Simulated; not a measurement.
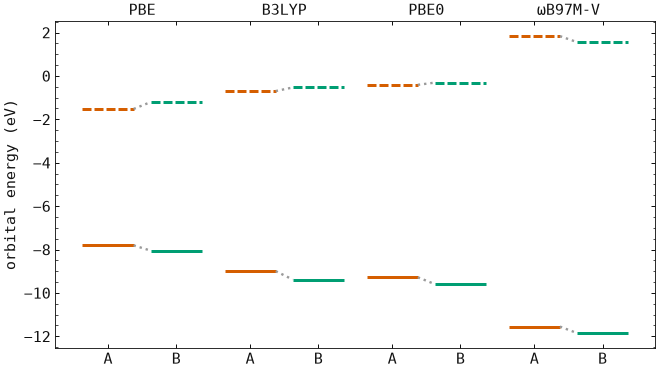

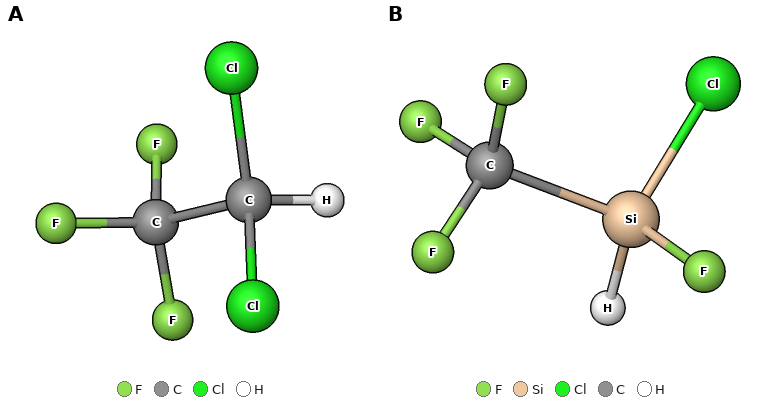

One change: A, C₂HCl₂F₃ (SMILES FC(F)(F)C(Cl)Cl), becomes B, CHClF₄Si (SMILES F[Si@H](Cl)C(F)(F)F). CHCl₂ (bound through C) on C is replaced by SiHClF (bound through Si). HOMO (solid) and LUMO (dashed) computed in def2-TZVPP at PBE0-D4/def2-TZVP geometries, both minima by their frequencies, gas phase. Empty levels above zero depend strongly on the basis.

What does the change do to HOMO and LUMO?

Answer. PBE: the HOMO falls by 0.24 eV, the LUMO rises by 0.32 eV, and the separation goes from 6.29 to 6.84 eV. B3LYP: the HOMO falls by 0.39 eV, the LUMO rises by 0.16 eV, and the separation goes from 8.30 to 8.85 eV. PBE0: the HOMO falls by 0.32 eV, the LUMO rises by 0.10 eV, and the separation goes from 8.87 to 9.29 eV. ωB97M-V: the HOMO falls by 0.30 eV, the LUMO falls by 0.27 eV, and the separation goes from 13.39 to 13.41 eV.

Do the functionals agree on the effect?

Answer. Not on every direction; the HOMO shift lies between −0.39 and −0.24 eV and the LUMO shift between −0.27 and 0.32 eV, while the separations themselves differ by up to 7.1 eV between functionals.
